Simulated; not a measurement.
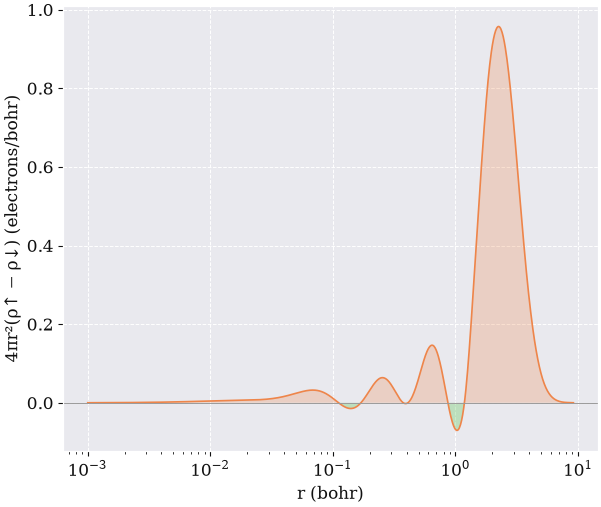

The tin ion Sn⁺ in the configuration [Kr] 4d10 5s1.5 5p1.5 (5s: 1 up, 0.5 down, 5p: 1.5 up, 0 down). Level of theory: scalar-relativistic Kohn-Sham, SCAN, spin-polarised, spherical densities, finite nucleus. Computed with the in-house radial solver.

The plot shows the radial spin density.

**What does the plot show?**

The curve integrates to 2 unpaired electrons, held by 5s (+0.5) and 5p (+1.5). Its largest value, 0.957 electrons/bohr, lies near r = 2.2 bohr. Regions of the opposite sign hold 0.015 electrons in all, from the polarisation of filled shells.

The run behind this took 0.4 s of wall time on one thread (processor not recorded).
